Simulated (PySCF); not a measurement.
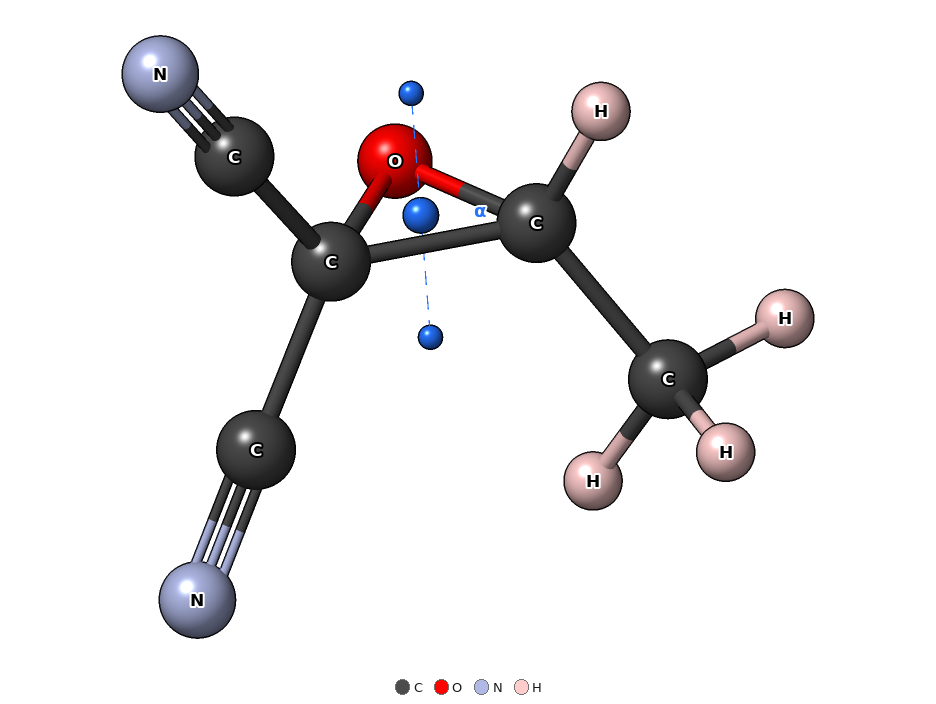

The small points mark where nucleus-independent chemical shifts (NICS) were computed: at the centre of each lettered ring and 1 Å above and below it. The geometry was computed by an optimisation with GFN2-xTB. No frequency run is at hand to confirm it as a minimum. Method: GIAO PBE0/pcSseg-1 NMR shielding, non-relativistic, gas phase (PySCF 2.14.0).

Give NICS(0), NICS(1) and the out-of-plane component NICS(1)zz for each ring (means of the two sides).

```
ring  members  NICS(0)  NICS(1)  NICS(1)zz
   α      C2O    −48.6     −7.2      −21.2
```

Values in ppm.

The PBE0/pcSseg-1 NMR shielding run behind this (12 atoms in its input) took 41 s of wall time on one thread of Intel Xeon at 2.7 GHz, with a peak memory of 0.72 GiB. The host was shared, so the time is rough.
